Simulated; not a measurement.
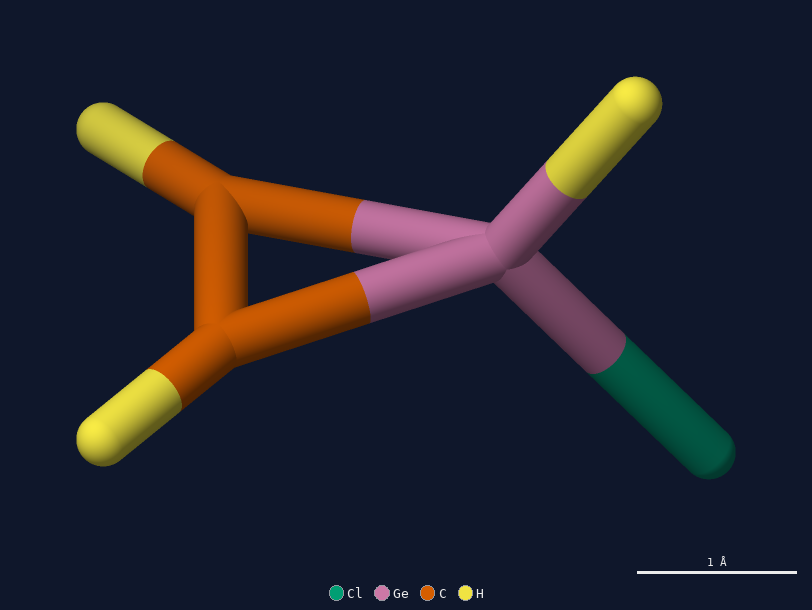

Starting geometry of the run.

The calculation was set up as follows.

```yaml
crystal:
  periodic: [false, false, false]
  atoms:
    - {symbol: Cl, position_ang: [-1.893923, -1.842802, -0.492709]}
    - {symbol: Ge, position_ang: [-0.723322, -0.040389, -0.576697]}
    - {symbol: C, position_ang: [0.323577, 0.463757, 0.911677]}
    - {symbol: C, position_ang: [1.086246, -0.075841, -0.038536]}
    - {symbol: H, position_ang: [-1.344323, 0.893221, -1.605284]}
    - {symbol: H, position_ang: [0.476766, 0.854108, 1.911616]}
    - {symbol: H, position_ang: [2.136179, -0.319954, -0.155867]}
basis:
  gaussian: {orbitals: "6-31G*"}
hamiltonian: {xc: {name: revPBE}}
md: {timestep: 0.5 fs, n_steps: 20, ensemble: nvt_langevin, temperature: 1000, initial_velocities: maxwell_boltzmann, friction: 0.01, seed: 902}
```

It was started with:

```sh
dft run in.yaml --threads 2 --pin off --events-out ev --progress --plain --max-ram 4352MiB
```

Output (its end):

```
mean field -71146.74380684 eV, -2614.5946099063 hartree, gradient 2.3e-5 eV, S^2 0.000000; 1 other end points of the search recorded, 0 dependent functions left out
the calculation of the forces begins
reference -71146.74384792 eV, -2614.5946114159 hartree; 32, 32 occupied and 58, 58 virtual orbitals, 1044 factors
md step    20: t =    10.00 fs  T =   374.1 K  F+E_penalty+E_count = -71146.74380684 eV  E_kin = 0.338512 eV  (28 SCF iters)
Total energy: -71146.74384792 eV, -2614.5946114159 hartree
Atom 0 at    -1.961335    -1.827176    -0.546620 Å, force    -0.161576    -0.293933    -0.010297 eV/Å
Atom 1 at    -0.704232    -0.053820    -0.575328 Å, force    -0.561108     0.323430     0.176836 eV/Å
Atom 2 at     0.384316     0.465253     0.948568 Å, force    -0.389713    -0.269420    -1.703942 eV/Å
Atom 3 at     1.116939    -0.124708    -0.071421 Å, force     0.127118     1.525368     1.073370 eV/Å
Atom 4 at    -1.406631     1.025111    -1.474448 Å, force     0.245510    -0.317227     0.075866 eV/Å
Atom 5 at     0.368123     1.212291     1.758377 Å, force     0.719945    -0.530197     0.136103 eV/Å
Atom 6 at     2.163159    -0.012648    -0.403456 Å, force     0.019824    -0.438020     0.252063 eV/Å
Dipole moment:     0.336807     0.492663     0.021102 e Å
```

The calculation finished and met its thresholds.

Cost: the run behind this (7 atoms in its input) needed 32 s of wall time on 2 threads of Arm Neoverse V1. The host was shared with other jobs. The program was a development build.
